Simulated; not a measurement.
# Cd2SO (ordered alloy on wurtzite lattice): Wannier runs under varied settings

Which of these Wannier inputs for Cd2SO (ordered alloy on wurtzite lattice) end well? Each is run as it stands.

Program: an electronic-structure code. Level of theory: plane waves, PAW; the settings change from run to run, as each input shows. These are calculated values, not measurements.

1 further run of the same task is left out (it didn't finish).

**1. The system as given**

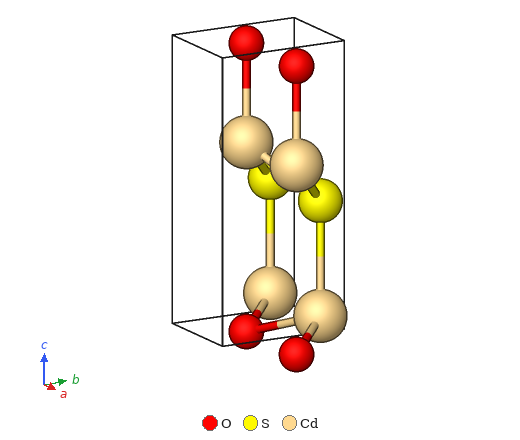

The starting structure, seen slightly off an axis (oxygen red, sulfur yellow, cadmium orange). 2×1×1 cells are drawn.

As a file:

```cif
data_structure
_symmetry_space_group_name_H-M 'P3m1'
_symmetry_Int_Tables_number 156
_cell_length_a 3.8593
_cell_length_b 3.8593
_cell_length_c 6.3534
_cell_angle_alpha 90.000
_cell_angle_beta 90.000
_cell_angle_gamma 120.000
_cell_volume 81.95
loop_
_atom_site_label
_atom_site_type_symbol
_atom_site_symmetry_multiplicity
_atom_site_Wyckoff_symbol
_atom_site_fract_x
_atom_site_fract_y
_atom_site_fract_z
_atom_site_occupancy
O1 O 1 c 0.66667 0.33333 0.00493 1
S1 S 1 b 0.33333 0.66667 0.49144 1
Cd1 Cd 1 c 0.66667 0.33333 0.66136 1
Cd2 Cd 1 b 0.33333 0.66667 0.09227 1
```

The cell was relaxed beforehand with r2SCAN; those runs aren't shown.

**2. Run 1**

Contents of input.yaml:

```yaml
crystal:
  lattice:
    - [3.8592867137, 0.0, 0.0]
    - [-1.9296433568, 3.3422403346, 0.0]
    - [0.0, 0.0, 6.3534433219]
  atoms:
    - { symbol: O, position: [0.6666666667, 0.3333333333, 0.0049300264] }
    - { symbol: S, position: [0.3333333333, 0.6666666667, 0.4914436403] }
    - { symbol: Cd, position: [0.6666666667, 0.3333333333, 0.6613578994] }
    - { symbol: Cd, position: [0.3333333333, 0.6666666667, 0.092268434] }
kpoints:
  mp_grid: { grid: [6, 6, 4] }
  band_path:
    path:
      - [[0.0, 0.0, 0.0], [0.5, 1.498965459445e-17, -3.276990403485e-29], [0.3333333333333, 0.3333333333333, -2.184518331136e-29], [0.0, 0.0, 0.0], [-9.271498745452e-46, 2.147170885349e-46, 0.5], [0.5, 1.498965459445e-17, 0.5], [0.3333333333333, 0.3333333333333, 0.5], [-9.271498745452e-46, 2.147170885349e-46, 0.5]]
      - [[0.5, 1.498965459445e-17, 0.5], [0.5, 1.498965459445e-17, -3.276990403485e-29]]
      - [[0.3333333333333, 0.3333333333333, 0.5], [0.3333333333333, 0.3333333333333, -2.184518331136e-29]]
    npoints: 10
hamiltonian:
  xc: pbe
scf:
  occupations: { method: fermi_dirac, width: 0.02 }
  n_extra_bands: 6
output:
  forces: false
  stress: false
  eigenvalues: true
  wannier:
    kmesh: [6, 6, 4]
    projections: []
    minimise: true
    write_hr: true
    conv_tol: 1.0e-08
    max_iter: 1000
```

Started as:

```console
dft run input.yaml --threads 4 --pin off --max-ram 3686MiB --backend cpu --events-out ev --progress --plain --runs-dir out
```

Standard output:

```text
Error: invalid value for `output.wannier.projections`: must list at least one trial orbital
```

Run time: 0.06 s. Hardware: 4 threads of Intel Xeon Platinum 8488C (Sapphire Rapids), shared host; peak memory 0.099 GiB.

What is wrong: The program refused the input. No trial orbital is listed. Fix: list the trial orbitals.

**3. Run 2**

Edit input.yaml of step 2 so:

```diff
@@ -22,3 +22,3 @@
   occupations: { method: fermi_dirac, width: 0.02 }
-  n_extra_bands: 6
+  n_extra_bands: 16
 output:
@@ -29,3 +29,6 @@
     kmesh: [6, 6, 4]
-    projections: []
+    projections:
+      - { species: Cd, l: d, shell: 4 }
+      - { species: O, l: p, shell: 2 }
+      - { species: S, l: p, shell: 3 }
     minimise: true
@@ -34 +37,2 @@
     max_iter: 1000
+    disentanglement: { window: [7.62, 8.17] }
```

Started as:

```console
dft run input.yaml --threads 4 --pin off --max-ram 3686MiB --backend cpu --events-out ev --progress --plain --runs-dir out
```

Standard output:

```text
Warning: RAYON_NUM_THREADS=4 ignored (pool sized by the plan → 4); use --threads N
scf.n_extra_bands = 16 over 26 filled bands (N_el = 52.0): the run solves 42 bands
Engine: dft, x86_64-unknown-linux-gnu
Pseudopotentials: kind: paw
Pseudopotential: O, paw, valence charge 6, recommended cutoff 420 eV (normal), O.paw
Pseudopotential: S, paw, valence charge 6, recommended cutoff 420 eV (normal), S.paw
Pseudopotential: Cd, paw, valence charge 20, recommended cutoff 420 eV (normal), Cd.paw
Functional definition: PBE
  parameter kappa = 0.804
  parameter beta = 0.06672455060314922
  exchange = pbe_x(kappa = kappa, mu = beta*pi^2/3)
  correlation = pbe_c(beta = beta)
Crystal: 4 atoms, lattice volume = 81.951 Å³
Basis set: ecut = 420 eV, 1617 PW (Γ)
Bands: 42, of which v1, the nominal top of the filled ones, is band 26 counted from 1 (25 counted from 0)
Symmetry: 6 space group operations
Space group: P3m1 (ITA 156), of the structure as read, at distance tolerance 4.3e-5 Å
k-points: 24 of 144 (time reversal used)
Non-local potential: O, projectors of the file, l = 0: 2, l = 1: 2, l = 2: 1
Non-local potential: S, projectors of the file, l = 0: 2, l = 1: 2, l = 2: 2
Non-local potential: Cd, projectors of the file, l = 0: 3, l = 1: 2, l = 2: 2, l = 3: 1
PAW form: soft (Blöchl's): semilocal exchange-correlation on the pseudo side does not see the compensation charge
PAW one-centre angular grid: O, 110 points (default); XC on 64 Gauss nodes
PAW one-centre angular grid: S, 110 points (default); XC on 64 Gauss nodes
PAW one-centre angular grid: Cd, 590 points (default); XC on 64 Gauss nodes
Initial density: superposition of atomic densities (neutral atoms: chi_scale 0, normalization atom), corrected by the library's trained network
Initial wavefunctions: pseudopotential atomic-orbital guess
Functional: x = pbe(κ = 0.804, μ = 0.2195149727645171), c = pbe(β = 0.06672455060314922)
SCF iter   1: F=—  HF=-17978.894202 eV  |F-HF|=—  |Δ(HF+E_count)|=         —  Δρ=1.86e-3  dr2=2.75e-3  ethr=1.77e-3  ⟨swp⟩=6.0  Hψ=4350  notcnv=0  defer=102
preconditioner: auto → LDOS  [insulator: Δε(μ)=0.727 eV  Ē_g=16.952 eV  σ=0.020 eV  W_gap=0.65  n_scr=22 (ndim 8)  ℏωp=24.6 eV  f_vac=0.124  D(μ)=0.51/eV (n_scr^D=2)  ε∞_Penn≈3.1  β→1.0]
SCF iter   2: F=—  HF=-17978.896316 eV  |F-HF|=—  |Δ(HF+E_count)|=   2.11e-3  Δρ=2.30e-3  dr2=5.38e-3  ethr=5.29e-6  ⟨swp⟩=2.0  Hψ=1807  notcnv=0  defer=210
SCF iter   3: F=—  HF=-17978.895129 eV  |F-HF|=—  |Δ(HF+E_count)|=   1.19e-3  Δρ=1.14e-3  dr2=1.16e-3  ethr=5.29e-6  ⟨swp⟩=2.1  Hψ=1430  notcnv=0  defer=210
SCF iter   4: F=—  HF=-17978.894898 eV  |F-HF|=—  |Δ(HF+E_count)|=   2.31e-4  Δρ=1.78e-4  dr2=4.62e-5  ethr=2.23e-6  ⟨swp⟩=2.0  Hψ=1226  notcnv=0  defer=210
SCF iter   5: F=—  HF=-17978.894888 eV  |F-HF|=—  |Δ(HF+E_count)|=   1.04e-5  Δρ=5.35e-5  dr2=2.35e-6  ethr=8.89e-8  ⟨swp⟩=2.0  Hψ=1183  notcnv=0  defer=210
SCF iter   6: F=—  HF=-17978.894888 eV  |F-HF|=—  |Δ(HF+E_count)|=   9.67e-8  Δρ=1.37e-5  dr2=1.57e-7  ethr=4.51e-9  ⟨swp⟩=2.4  Hψ=1124  notcnv=0  defer=210
SCF iter   7: F=-17978.894888 eV  HF=-17978.894888 eV  |F-HF|=6.91e-11  |Δ(HF+E_count)|=   4.14e-8  Δρ=3.46e-6  dr2=6.39e-9  ethr=1.92e-10  ⟨swp⟩=8.4  Hψ=4012  notcnv=0
SCF 1 converged in 7 iterations: F = -17978.894888 eV  dr2 = 6.39e-9
NSCF: frozen V_eff on 93 k-points
NSCF: frozen V_eff on 26 k-points
the Wannier pass solved 26 of the 144 points of its mesh, and has the states at the others by symmetry: states obtained by the crystal's operations at points that were solved too leave a residual of 4.69e-13 eV (read by the count's bands and the next), within 5.56e-6 eV
SCF converged after 7 iterations
Free energy (F): -17978.894888 eV
Harris-Foulkes:  -17978.894888 eV  (|F-HF|=6.91e-11)
Internal energy: -17978.894217 eV  (E = F + TS)
E sigma→0 (E₀):  -17978.894552 eV
Entropy (-TS):   -0.000670 eV (-0.168 meV/atom)
Fermi energy:    8.127372 eV
--- Per-component energies (eV) ---
  E_band       = -964.388103
  E_kinetic    = 1290.252914
  E_local      = -7905.273421  (includes V_loc(G=0)·N_el)
  E_nonlocal   = 145.391136
  E_hartree    = 3625.837479
  E_xc         = -523.649659
  E_vxc        = -623.838723  (∫ρ·V_xc dr)
  E_paw        = -8925.962811  (= ΣΔE_a)
  E_vpaw       = -1122.600155  (= ΣTr[D̂ρ^β])
  E_aug_tail   = 0.002395  (compensation charges beyond the density's cutoff)
  E_ewald      = -5685.492250
  E_smearing   = -0.000670  (= −TS)
  E_closure    = -0.000000  (closes the sum)
  Σ components = -17978.894888   (vs F -17978.894888, Δ=0.00e0)
--- Band table (eV; the first three rows and the last of 24) ---
  k-point 0: bands = ["-93.1611", "-93.1429", "-54.3004", "-54.2489", "-54.2489", "-54.2149", "-54.2149", "-54.1693", "-8.9790", "-4.3917", "0.3283", "0.3283", "0.3308", "0.4653", "0.4653", "0.8284", "0.8284", "0.9951", "0.9951", "1.1492", "3.4115", "6.7327", "6.7327", "7.3761", "7.7119", "8.1151", "8.1151", "11.8338", "14.8249", "15.8729", "15.8729", "16.7706", "17.9433", "17.9433", "19.4439", "19.4439", "19.8690", "21.4628", "21.9597", "21.9597", "22.2655", "24.8671"]
  k-point 1: bands = ["-93.1611", "-93.1429", "-54.3004", "-54.2489", "-54.2489", "-54.2149", "-54.2149", "-54.1693", "-8.9764", "-4.3832", "0.3345", "0.3345", "0.3539", "0.4468", "0.4468", "0.8514", "0.8514", "0.8639", "0.9834", "0.9834", "3.9780", "6.3694", "6.7704", "6.7704", "8.0756", "8.0756", "8.8153", "11.6340", "14.0688", "15.8521", "15.8521", "16.6836", "17.5436", "17.5436", "20.0595", "20.1149", "20.1149", "21.7142", "22.4339", "22.4339", "23.3145", "24.2530"]
  k-point 2: bands = ["-93.1611", "-93.1429", "-54.3003", "-54.2489", "-54.2489", "-54.2149", "-54.2149", "-54.1693", "-8.9739", "-4.3747", "0.3441", "0.3441", "0.4251", "0.4251", "0.4351", "0.5755", "0.8808", "0.8808", "0.9651", "0.9651", "4.8202", "5.4828", "6.8108", "6.8108", "8.0335", "8.0335", "9.7301", "11.1266", "13.4884", "15.8366", "15.8366", "16.5787", "17.2682", "17.2682", "20.4367", "20.7577", "20.7577", "21.2852", "23.3288", "23.3288", "23.7447", "23.7447"]
  k-point 23: bands = ["-93.1611", "-93.1429", "-54.3002", "-54.2500", "-54.2499", "-54.2160", "-54.2158", "-54.1691", "-8.8420", "-3.9169", "0.4253", "0.4504", "0.5830", "0.6892", "0.8076", "0.8089", "0.9176", "0.9397", "1.3513", "1.5123", "4.0259", "4.0922", "5.1848", "5.7271", "6.3445", "6.8696", "12.2130", "12.8178", "13.3113", "13.4910", "15.4394", "15.6689", "18.0022", "18.7881", "18.8020", "19.4874", "20.0736", "22.5239", "23.5155", "24.5084", "25.5941", "25.7666"]
Error: output.wannier: at mesh point 0 (counted from 0) output.wannier.disentanglement.window holds 3 states for 16 functions, beside 0 of inner shells that are left out. Raise the window's top, and output.wannier.disentanglement.top_band where it is typed. No Wannier file is written
```

Wall time 5 s (4 threads of Intel Xeon Platinum 8488C (Sapphire Rapids), shared host); peak memory 0.53 GiB.

What is wrong: The run stopped with an error. The outer window holds fewer states than functions. Cure: widen it.

**4. How the runs ended**

| run | settings | ended | fault | time |
| --- | --- | --- | --- | --- |
| 1 | PBE, 0 functions, 6×6×4 | refused | no trial orbital is listed | 0.06 s |
| 2 | PBE, 16 functions, 6×6×4, window 7.62 to 8.17 eV | stopped by an error | the outer window holds fewer states than functions | 5 s |

**Reading.** 1 refused, 1 stopped by an error. No run passed without a fault or warning, so no result is quoted.
